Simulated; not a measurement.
# TiO2 monolayer (2H): a soft mode frozen in, part 2 of 3

Wanted: the energy along a soft mode of TiO2 monolayer (2H) and the structure at the end.

DFT LDA, scalar-relativistic, plane waves, PAW.

So far, highest frequency on the path or at a solved wavevector (cm⁻¹): step 2 (response at finite wavevector) 748. Also lowest frequency on the path (cm⁻¹): step 2 -307.

### Step 4. The mode frozen in, largest atomic shift 0.22 Å

The atoms are moved along the unstable eigenvector, the largest shift by 0.22 Å, with the cell fixed.

input.yaml reads:

```yaml
crystal:
  lattice:
    - [2.8240035933, 0.0, 0.0]
    - [-1.4120017967, 2.4456588521, 0.0]
    - [0.0, 0.0, 28.7]
  atoms:
    - { symbol: Ti, position: [0.3333333333, 0.6666666667, 0.3484320557] }
    - { symbol: O, position: [0.6343976962, 0.2444801882, 0.3871158937] }
    - { symbol: O, position: [0.6989356371, 0.4221864785, 0.3097482178] }
  periodic: [true, true, false]
kpoints:
  mp_grid: { grid: [12, 12, 1] }
hamiltonian:
  xc: lda
scf:
  occupations: { method: gaussian, width: 0.02 }
output:
  forces: true
  stress: true
  eigenvalues: true
```

Launch:

```sh
$ dft run input.yaml --threads 8 --pin off --max-ram 14336MiB --backend cpu --events-out ev --progress --plain --runs-dir out
```

Numbers of over 12 decimals in the logs are rounded to 6 here.

The program printed:

```text
[...]
Crystal: 3 atoms, lattice volume = 198.218 Å³
Basis set: ecut = 420 eV, 3899 PW (Γ)
Bands: 16, of which v1, the nominal top of the filled ones, is band 12 counted from 1 (11 counted from 0)
Symmetry: 1 space group operations
[...]
k-points: 74 of 144 (time reversal used)
[...]
--- Band table (eV; the first three rows and the last of 74) ---
  k-point 0: bands = [... 8 lower, -11.8114, -10.3891, -10.3585, -9.1235, -5.3402, -4.8216, -4.7808, -3.3824]
  k-point 1: bands = [... 8 lower, -11.7429, -10.5927, -10.4416, -9.0847, -5.5551, -4.7935, -4.6685, -3.3612]
  k-point 2: bands = [... 8 lower, -11.5889, -11.0311, -10.6176, -9.0837, -6.0167, -4.7323, -4.4832, -3.2912]
  k-point 73: bands = [... 8 lower, -12.1719, -11.4376, -10.2164, -9.2340, -6.5847, -4.3984, -4.3093, -3.1871]
[key lines of the parts left out:]
SCF converged after 10 iterations
Free energy (F): -3563.369611 eV
Fermi energy:    -7.957130 eV
P = ½ c Tr σ = 3.4174 N/m
```

The job ended after 4.6 s (8 threads of Intel Xeon 6975P-C (Granite Rapids), shared host; peak memory 0.62 GiB).

This step gave:

```
gap on the k-mesh                : 1.952 eV
energy from the undistorted cell : -35.26 meV/atom
```

The energy, extrapolated to zero smearing, is -35.26 meV/atom against the undistorted cell.

### Step 5. Energy along the mode, all amplitudes (two of the runs are shown above)

An imaginary frequency means negative curvature, so the energy should fall and then rise again as anharmonic terms take over.

Numbers from this step:

| Property | Result |
| --- | --- |
| depth at the lowest point sampled | 35.26 meV/atom |
| largest atomic shift at that point | 0.22 Å |

The energy from the parent by largest atomic shift:

| largest atomic shift (Å) | energy from the parent (meV/atom) |
| --- | --- |
| 0.000 | 0 |
| 0.040 | -2.87 |
| 0.080 | -10.3 |
| 0.140 | -24.5 |
| 0.220 | -35.3 |
| 0.320 | -14.3 |
| 0.450 | 101 |

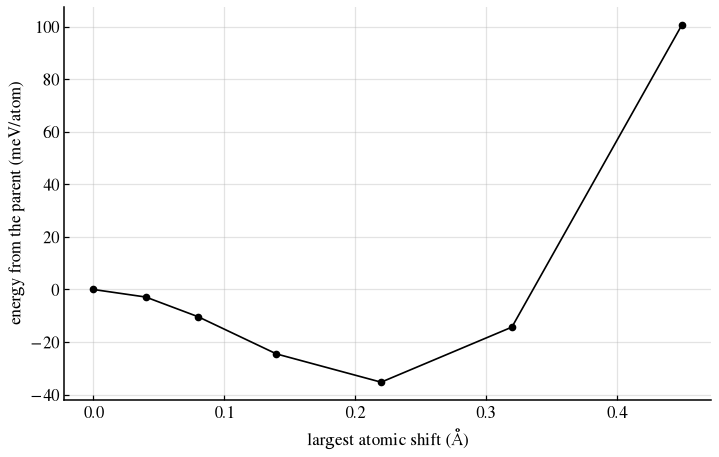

Energy from the parent against largest atomic shift.

Displacement at unit largest shift by atom:

| atom | x (Å) | y (Å) | z (Å) | size |
| --- | --- | --- | --- | --- |
| Ti1 | 0.00 | 0.00 | 0.00 | 0.00 |
| O2 | 0.16 | -0.99 | 0.00 | 1.00 |
| O3 | -0.16 | 0.99 | 0.00 | 1.00 |

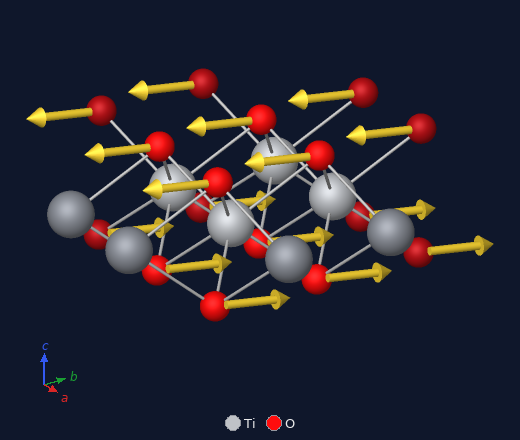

Displacement at unit largest shift as arrows, the longest 1.00 Å. 2×2×1 cells are drawn. Some periodic images of atoms are drawn too.

The lowest of the steps tried is at 0.22 Å, 35.3 meV/atom below the parent; the bottom of the well need not coincide with a step.

### Step 6. Relaxing from the distorted cell

Starting from the lowest point found, all atoms and the cell are let go, so that strain and other modes of the same symmetry can join in.

Edit input.yaml of step 4 so:

```diff
@@ -15,3 +15,3 @@
 scf:
-  occupations: { method: gaussian, width: 0.02 }
+  occupations: { method: fixed }
 output:
@@ -20 +20,10 @@
   eigenvalues: true
+  write_density: true
+  write_potential: true
+  elf: true
+  volumetric_format: npy
+relax:
+  adjacent_minimum: "off"
+  f_tol: 0.002
+  max_steps: 120
+  cell: { stress_2d_tol: 0.005 }
```

The program printed:

```text
[...]
Crystal: 3 atoms, lattice volume = 198.218 Å³
Basis set: ecut = 420 eV, 3899 PW (Γ)
Bands: 16, of which v1, the nominal top of the filled ones, is band 12 counted from 1 (11 counted from 0)
Symmetry: 1 space group operations
[...]
k-points: 74 of 144 (time reversal used)
[...]
SCF iter   1: F=—  HF=-3563.405344 eV  |F-HF|=—  |Δ(HF+E_count)|=         —  Δρ=1.08e-2  dr2=2.02e-1  ethr=1.77e-3  ⟨swp⟩=7.6  Hψ=7902  notcnv=0  defer=147
[...]
SCF iter  11: F=-3563.369611 eV  HF=-3563.369611 eV  |F-HF|=2.21e-10  |Δ(HF+E_count)|=   1.44e-9  Δρ=4.80e-7  dr2=2.08e-10  ethr=1.88e-11  ⟨swp⟩=10.1  Hψ=9269  notcnv=0
SCF 1 converged in 11 iterations: F = -3563.369611 eV  dr2 = 2.08e-10
[...]
relax step   1: F+E_penalty+E_count = -3563.36961146 eV  Δ(F+E_penalty+E_count) = +0.000e0 eV  max|allowed force component| = 7.663e-1 eV/Å  Δτ_max = 0.0000 Å  P = +3.418 N/m  Ω = 198.218 Å³  fix = [c, alpha, beta]  reactions: c +0.000 N/m; alpha +0.000, beta +0.000 N/m/rad  (11 SCF iters, dr2 threshold 1.00e-7 eV, accepted)
Crystal: 3 atoms, lattice volume = 204.419 Å³
Basis set: ecut = 420 eV, 4007 PW (Γ)
[...]
iter 1 solved again at ethr=3.96e-5 eV; its pass at ethr=3.10e-3 eV (dr2=9.50e-3 eV) is discarded
[...]
SCF iter   9: F=-3563.399176 eV  HF=-3563.399176 eV  |F-HF|=1.12e-9  |Δ(HF+E_count)|=   1.58e-9  Δρ=1.38e-6  dr2=1.79e-9  ethr=1.85e-10  ⟨swp⟩=10.4  Hψ=9682  notcnv=0
SCF 2 converged in 9 iterations: F = -3563.399176 eV  dr2 = 1.79e-9
relax step   2: F+E_penalty+E_count = -3563.39917605 eV  Δ(F+E_penalty+E_count) = -2.956e-2 eV  max|allowed force component| = 5.229e-1 eV/Å  Δτ_max = 0.0299 Å  P = +0.116 N/m  Ω = 204.419 Å³  energy of the carried Pulay correction = -6.155e-3 eV  fix = [c, alpha, beta]  reactions: c -0.000 N/m; alpha +0.000, beta +0.000 N/m/rad  (9 SCF iters, dr2 threshold 3.00e-7 eV, accepted)
Crystal: 3 atoms, lattice volume = 205.584 Å³
Basis set: ecut = 420 eV, 4027 PW (Γ)
[...]
SCF iter  11: F=-3563.424736 eV  HF=-3563.424736 eV  |F-HF|=1.28e-10  |Δ(HF+E_count)|=  2.36e-11  Δρ=2.01e-7  dr2=9.70e-11  ethr=1.00e-12  ⟨swp⟩=8.4  Hψ=8307  notcnv=0
SCF 3 converged in 11 iterations: F = -3563.424736 eV  dr2 = 9.70e-11
relax step   3: F+E_penalty+E_count = -3563.42473554 eV  Δ(F+E_penalty+E_count) = -2.556e-2 eV  max|allowed force component| = 4.669e-1 eV/Å  Δτ_max = 0.0334 Å  P = -0.289 N/m  Ω = 205.584 Å³  energy of the carried Pulay correction = -7.290e-3 eV  fix = [c, alpha, beta]  reactions: c +0.000 N/m; alpha +0.000, beta +0.000 N/m/rad  (11 SCF iters, dr2 threshold 3.00e-7 eV, accepted)
[... from here on, the SCF cycles and remarks between the steps are left out ...]
relax step   4: F+E_penalty+E_count = -3563.58230234 eV  Δ(F+E_penalty+E_count) = -1.576e-1 eV  max|allowed force component| = 9.125e-1 eV/Å  Δτ_max = 0.1925 Å  P = +0.923 N/m  Ω = 210.298 Å³  energy of the carried Pulay correction = -1.182e-2 eV  fix = [c, alpha, beta]  reactions: c +0.000 N/m; alpha +0.000, beta +0.000 N/m/rad  (11 SCF iters, dr2 threshold 3.00e-7 eV, accepted)
relax step   5: F+E_penalty+E_count = -3563.90783915 eV  Δ(F+E_penalty+E_count) = -3.255e-1 eV  max|allowed force component| = 1.498e0 eV/Å  Δτ_max = 0.1955 Å  P = +0.726 N/m  Ω = 215.142 Å³  energy of the carried Pulay correction = -1.636e-2 eV  fix = [c, alpha, beta]  reactions: c -0.000 N/m; alpha +0.000, beta +0.000 N/m/rad  (9 SCF iters, dr2 threshold 3.00e-7 eV, accepted)
relax step   6: F+E_penalty+E_count = -3564.25986237 eV  Δ(F+E_penalty+E_count) = -3.520e-1 eV  max|allowed force component| = 1.461e0 eV/Å  Δτ_max = 0.2000 Å  P = -1.862 N/m  Ω = 217.340 Å³  energy of the carried Pulay correction = -1.839e-2 eV  fix = [c, alpha, beta]  reactions: c +0.000 N/m; alpha +0.000, beta +0.000 N/m/rad  (12 SCF iters, dr2 threshold 3.00e-7 eV, accepted)
relax step   7: F+E_penalty+E_count = -3564.55602460 eV  Δ(F+E_penalty+E_count) = -2.962e-1 eV  max|allowed force component| = 6.212e-1 eV/Å  Δτ_max = 0.1948 Å  P = -1.330 N/m  Ω = 215.910 Å³  energy of the carried Pulay correction = -1.707e-2 eV  fix = [c, alpha, beta]  reactions: c -0.000 N/m; alpha -0.000, beta -0.000 N/m/rad  (9 SCF iters, dr2 threshold 3.00e-7 eV, accepted)
relax step   8: F+E_penalty+E_count = -3564.63075628 eV  Δ(F+E_penalty+E_count) = -7.473e-2 eV  max|allowed force component| = 1.493e-1 eV/Å  Δτ_max = 0.1296 Å  P = +1.633 N/m  Ω = 210.490 Å³  energy of the carried Pulay correction = -1.200e-2 eV  fix = [c, alpha, beta]  reactions: c -0.000 N/m; alpha +0.000, beta +0.000 N/m/rad  (11 SCF iters, dr2 threshold 3.00e-7 eV, accepted)
relax step   9: F+E_penalty+E_count = -3564.63378292 eV  Δ(F+E_penalty+E_count) = -3.027e-3 eV  max|allowed force component| = 9.027e-2 eV/Å  Δτ_max = 0.0095 Å  P = -0.256 N/m  Ω = 212.908 Å³  energy of the carried Pulay correction = -1.428e-2 eV  fix = [c, alpha, beta]  reactions: c -0.000 N/m; alpha -0.000, beta +0.000 N/m/rad  (7 SCF iters, dr2 threshold 3.00e-7 eV, accepted)
relax step  10: F+E_penalty+E_count = -3564.63424990 eV  Δ(F+E_penalty+E_count) = -4.670e-4 eV  max|allowed force component| = 4.209e-3 eV/Å  Δτ_max = 0.0037 Å  P = +0.023 N/m  Ω = 212.816 Å³  energy of the carried Pulay correction = -1.419e-2 eV  fix = [c, alpha, beta]  reactions: c -0.000 N/m; alpha +0.000, beta +0.000 N/m/rad  (6 SCF iters, dr2 threshold 3.00e-7 eV, accepted)
relax step  11: F+E_penalty+E_count = -3564.63419853 eV  Δ(F+E_penalty+E_count) = +5.137e-5 eV  max|allowed force component| = 1.024e-4 eV/Å  Δτ_max = 0.0004 Å  P = +0.000 N/m  Ω = 212.875 Å³  energy of the carried Pulay correction = -1.425e-2 eV  fix = [c, alpha, beta]  reactions: c -0.000 N/m; alpha +0.000, beta +0.000 N/m/rad  (7 SCF iters, dr2 threshold 2.08e-9 eV, accepted)
relax step  12: F+E_penalty+E_count = -3564.65728388 eV  Δ(F+E_penalty+E_count) = -2.309e-2 eV  max|allowed force component| = 7.107e-5 eV/Å  Δτ_max = 0.0000 Å  P = +0.590 N/m  Ω = 212.875 Å³  fix = [c, alpha, beta]  reactions: c +0.000 N/m; alpha +0.000, beta +0.000 N/m/rad  stress off target by 5.90e-1 N/m on what of the cell is left free  SCF on the basis re-selected at this cell (its energy is not comparable with the rows above)  (11 SCF iters)
relax step  13: F+E_penalty+E_count = -3564.65701851 eV  Δ(F+E_penalty+E_count) = +2.654e-4 eV  max|allowed force component| = 7.655e-4 eV/Å  Δτ_max = 0.0030 Å  P = +0.066 N/m  Ω = 213.872 Å³  energy of the carried Pulay correction = -9.711e-4 eV  fix = [c, alpha, beta]  reactions: c +0.000 N/m; alpha +0.000, beta +0.000 N/m/rad  (5 SCF iters, dr2 threshold 3.00e-7 eV, accepted)
relax step  14: F+E_penalty+E_count = -3564.65690708 eV  Δ(F+E_penalty+E_count) = +1.114e-4 eV  max|allowed force component| = 6.203e-4 eV/Å  Δτ_max = 0.0003 Å  P = -0.000 N/m  Ω = 213.993 Å³  energy of the carried Pulay correction = -1.091e-3 eV  fix = [c, alpha, beta]  reactions: c -0.000 N/m; alpha -0.000, beta -0.000 N/m/rad  (7 SCF iters, dr2 threshold 7.49e-9 eV, accepted)
relax step  15: F+E_penalty+E_count = -3564.65690658 eV  Δ(F+E_penalty+E_count) = +4.960e-7 eV  max|allowed force component| = 5.138e-5 eV/Å  Δτ_max = 0.0000 Å  P = -0.000 N/m  Ω = 213.993 Å³  energy of the carried Pulay correction = -1.091e-3 eV  fix = [c, alpha, beta]  reactions: c +0.000 N/m; alpha -0.000, beta -0.000 N/m/rad  (8 SCF iters, accepted)
relax step  16: F+E_penalty+E_count = -3564.65690651 eV  Δ(F+E_penalty+E_count) = +7.582e-8 eV  max|allowed force component| = 8.940e-6 eV/Å  Δτ_max = 0.0000 Å  P = +0.000 N/m  Ω = 213.993 Å³  energy of the carried Pulay correction = -1.091e-3 eV  fix = [c, alpha, beta]  reactions: c -0.000 N/m; alpha -0.000, beta -0.000 N/m/rad  (6 SCF iters, accepted)
relax step  17: F+E_penalty+E_count = -3564.65785003 eV  Δ(F+E_penalty+E_count) = -9.435e-4 eV  max|allowed force component| = 1.411e-5 eV/Å  Δτ_max = 0.0000 Å  P = +0.008 N/m  Ω = 213.993 Å³  fix = [c, alpha, beta]  reactions: c -0.000 N/m; alpha +0.000, beta +0.000 N/m/rad  stress off target by 7.87e-3 N/m on what of the cell is left free  SCF on the basis re-selected at this cell (its energy is not comparable with the rows above)  (10 SCF iters)
relax step  18: F+E_penalty+E_count = -3564.65783608 eV  Δ(F+E_penalty+E_count) = +1.395e-5 eV  max|allowed force component| = 1.421e-5 eV/Å  Δτ_max = 0.0000 Å  P = +0.000 N/m  Ω = 214.008 Å³  energy of the carried Pulay correction = -1.408e-5 eV  fix = [c, alpha, beta]  reactions: c +0.000 N/m; alpha +0.000, beta -0.000 N/m/rad  (4 SCF iters, dr2 threshold 1.04e-10 eV, accepted)
[...]
SCF iter   1: F=—  HF=-3564.657786 eV  |F-HF|=—  |Δ(HF+E_count)|=         —  Δρ=6.77e-7  dr2=6.79e-10  ethr=6.96e-8  ⟨swp⟩=6.7  Hψ=13409  notcnv=0  defer=147
eigensolver tolerance schedule: the retry pair's looser diagonalisation over-reported the residual by 24597.11 of it (diagonalisation noise at 1.23 of the residual, at the tolerance the schedule requests for it); recorded, not acted on — ethr = c·dr2/N_el stays at c = 1.0e-1
SCF iter   2: F=—  HF=-3564.657855 eV  |F-HF|=—  |Δ(HF+E_count)|=   6.83e-5  Δρ=5.51e-7  dr2=1.11e-9  ethr=2.83e-12  ⟨swp⟩=6.6  Hψ=4764  notcnv=0  defer=147
[...]
SCF iter   8: F=-3564.657855 eV  HF=-3564.657855 eV  |F-HF|=3.64e-12  |Δ(HF+E_count)|=  9.09e-12  Δρ=6.72e-9  dr2=9.91e-14  ethr=1.00e-12  ⟨swp⟩=15.3  Hψ=8507  notcnv=0
SCF 19 converged in 8 iterations: F = -3564.657855 eV  dr2 = 9.91e-14
relax step  19: F+E_penalty+E_count = -3564.65785460 eV  Δ(F+E_penalty+E_count) = -1.852e-5 eV  max|allowed force component| = 1.421e-5 eV/Å  Δτ_max = 0.0000 Å  P = +0.000 N/m  Ω = 214.008 Å³  fix = [c, alpha, beta]  reactions: c +0.000 N/m; alpha +0.000, beta +0.000 N/m/rad  stress off target by 3.70e-4 N/m on what of the cell is left free  SCF on the basis re-selected at this cell (its energy is not comparable with the rows above)  (8 SCF iters)
[...]
WARN: The output density's exchange-correlation potential varies sharply where the density is thin. Do not read a vacuum level from v_tot or v_xc, or from such a field of the output density. On a cell that repeats whose density bears no net charge and no dipole along the vacuum's axis use v_es (v_loc + v_h of the components); under efield.dipole_correction with no amplitude use v_es + v_field, which holds any externa [...]
SCF converged after 8 iterations
Free energy (F): -3564.657855 eV
[...]
Internal energy: -3564.657855 eV  (E = F + TS)
E sigma→0 (E₀):  -3564.657855 eV
Fermi energy:    -8.647090 eV
[...]
--- Forces (eV/Å), atoms counted from 1 ---
  atom   1  Ti     0.00000427     0.00002323     0.00029933
  atom   2  O      0.00001069     0.00000093     0.00030287
  atom   3  O      0.00001173     0.00000291     0.00029618
  max |Σ_I F_I| component: 8.98e-4 eV/Å
--- 2D stress c σ (N/m, compression-positive) ---
        0.000368       0.000006       0.000000
        0.000006       0.000354      -0.000000
        0.000000      -0.000000       0.000000
  P = ½ c Tr σ = 0.0004 N/m
--- Band table (eV; the first three rows and the last of 74) ---
  k-point 0: bands = [... 8 lower, -12.4649, -9.3892, -8.7798, -8.7798, -5.8246, -5.8246, -3.9408, -1.2676]
  k-point 1: bands = [... 8 lower, -12.3853, -9.2790, -9.1043, -8.9506, -5.7147, -5.6378, -3.9701, -1.5506]
  k-point 2: bands = [... 8 lower, -12.1029, -10.0361, -9.3169, -8.8594, -5.5316, -5.2394, -4.0682, -2.0297]
  k-point 73: bands = [... 8 lower, -11.2597, -10.4440, -9.8225, -9.3195, -5.5619, -4.6732, -4.5770, -1.7399]
--- Relaxed structure (16 steps of the walk, 16 accepted, 3 SCFs on fresh bases) ---
  F+E_penalty+E_count = -3564.65785460 eV   max|allowed force component| = 1.421e-5 eV/Å   (the final SCF, on the basis selected at the relaxed cell)
  cell:  # Å, volume = 214.0078 Å³
    - [2.934327, -2.7830630084383765e-7, 0]
    - [-1.467164, 2.541202, 0]
    - [0, 0, 28.7]
  atoms:
    - { symbol: Ti, position: [0.222221, 0.444442, 0.348432] }
    - { symbol: O, position: [0.555556, 0.111111, 0.381576] }
    - { symbol: O, position: [0.888890, 0.777780, 0.315288] }
```

Elapsed: 90 s, on 8 threads; peak memory 0.76 GiB.

The steps of the relaxation:

| step | energy less that of the first step (eV) | largest force component (eV/Å) | volume (Å³) |
| --- | --- | --- | --- |
| 1 | 0.0000 | 0.7663 | 198.22 |
| 2 | -0.0296 | 0.5229 | 204.42 |
| 3 | -0.0551 | 0.4669 | 205.58 |
| 4 | -0.2127 | 0.9125 | 210.30 |
| 5 | -0.5382 | 1.4983 | 215.14 |
| 6 | -0.8903 | 1.4605 | 217.34 |
| 7 | -1.1864 | 0.6212 | 215.91 |
| 8 | -1.2611 | 0.1493 | 210.49 |
| 9 | -1.2642 | 0.0903 | 212.91 |
| 10 | -1.2646 | 0.0042 | 212.82 |
| 11 | -1.2646 | 0.0001 | 212.87 |
| 12* | -1.2877 | 0.0001 | 212.87 |
| 13 | -1.2874 | 0.0008 | 213.87 |
| 14 | -1.2873 | 0.0006 | 213.99 |
| 15 | -1.2873 | 0.0001 | 213.99 |
| 16 | -1.2873 | 0.0000 | 213.99 |
| 17* | -1.2882 | 0.0000 | 213.99 |
| 18 | -1.2882 | 0.0000 | 214.01 |
| 19* | -1.2882 | 0.0000 | 214.01 |

Relaxation steps marked * repeat the geometry before them on a plane-wave basis chosen anew for their cell, so energy and pressure can jump there.

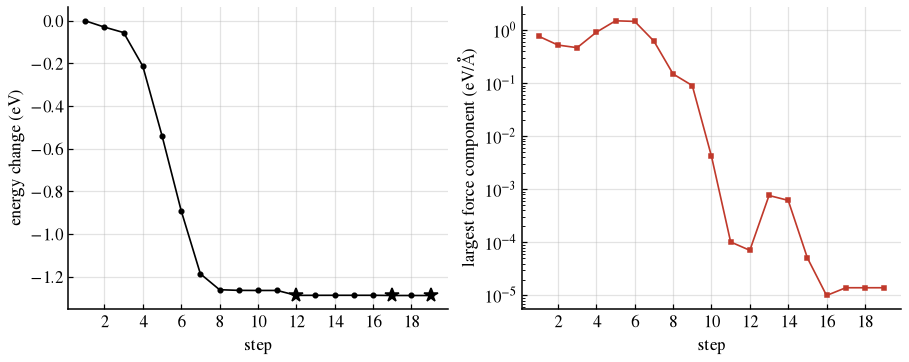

Energy and largest force along the relaxation. Stars mark steps on a basis chosen anew.

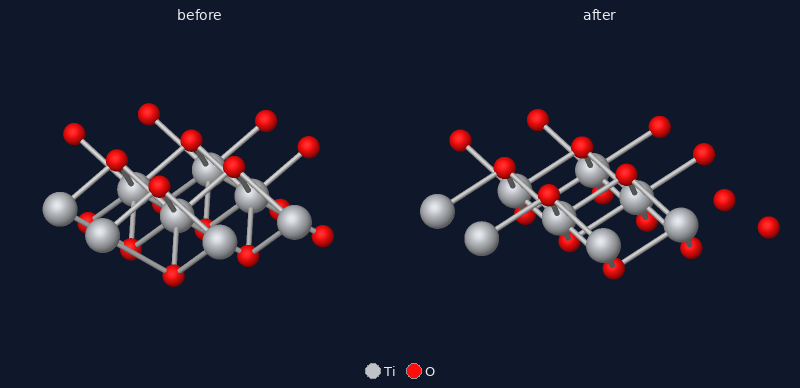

The structure before and after the relaxation, drawn at the same scale. Bonds to atoms that aren't drawn are left out.

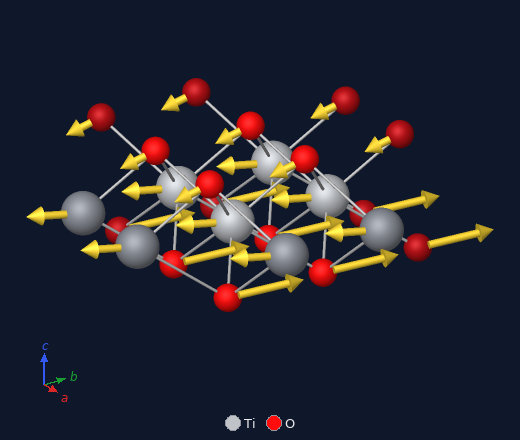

Displacements in the relaxation, exaggerated, measured against the changing cell; the longest in the cell stands for 0.92 Å. 2×2×1 cells are drawn. Some periodic images of atoms are drawn too.

| cell as run | before | after | change |
| --- | --- | --- | --- |
| a (Å) | 2.824 | 2.934 | +3.9 % |
| b (Å) | 2.824 | 2.934 | +3.9 % |

The atoms that moved most (Å, along periodic axes as changes of fractional coordinates times the final cell, across vacuum about the mean position):

| atom | dx | dy | dz | length |
| --- | --- | --- | --- | --- |
| O3 | 0.036 | 0.904 | 0.159 | 0.918 |
| Ti1 | 0.000 | -0.565 | 0.000 | 0.565 |
| O2 | -0.036 | -0.339 | -0.159 | 0.376 |

Final coordinates:

```xyz
3
Lattice="2.9343 0.0000 0.0000 -1.4672 2.5412 0.0000 0.0000 0.0000 28.7000" Properties=species:S:1:pos:R:3
Ti    0.0000    1.1294   10.0000
O     1.4672    0.2824   10.9512
O     1.4672    1.9765    9.0488
```

Numbers from this step:

* gap on the k-mesh: 2.822 eV
* area per atom: 2.486 Å²

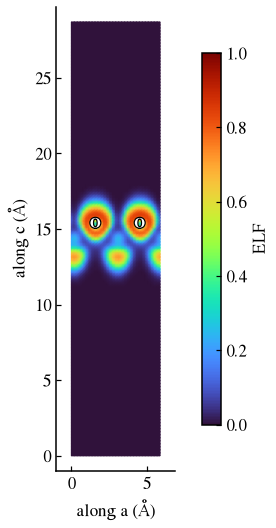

ELF in the ac plane at fractional y = 0.111, with atoms of O within 0.2 Å of it. It is the smooth field of the valence electrons, not physical close to the nuclei.

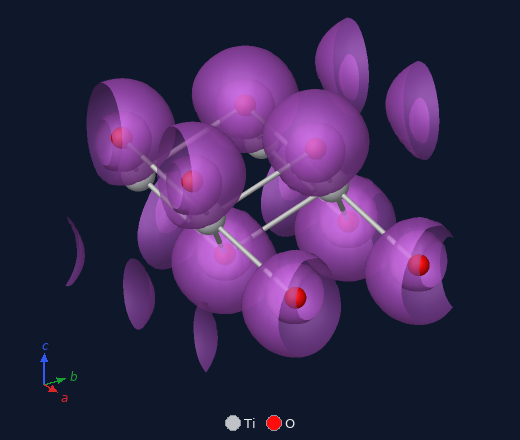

Surface of ELF = 0.77. 2×2×1 cells are drawn.

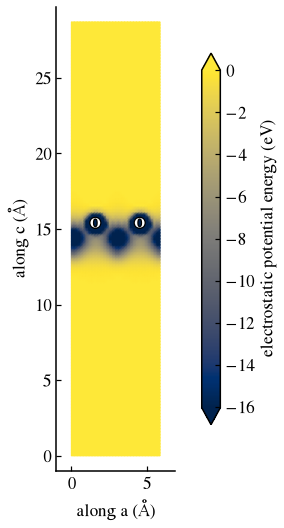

Electrostatic potential energy in the ac plane at fractional y = 0.111, with atoms of O within 0.2 Å of it. With pseudopotentials it is smooth inside the atoms' cores, unlike the true potential.

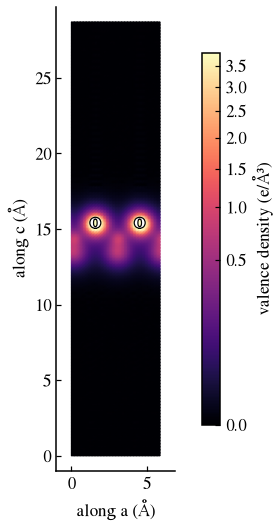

Valence density in the ac plane at fractional y = 0.111, with atoms of O within 0.2 Å of it. It is the smooth field of the valence electrons, not physical close to the nuclei. The colour scale is stretched toward low values.

The distorted start has space group P1; the relaxation ends in P-3m1.

(Continued in part 3 of 3.)

[Logs are printed without paths, hosts, clocks, repeated set-up lines and the standing remarks that a program may print on its own settings, such as how far it seeks lower states.]

[Hosts, paths, dates, database ids (printed as entryN), source tags and the programs' standing remarks are cut or masked in the printed files.]
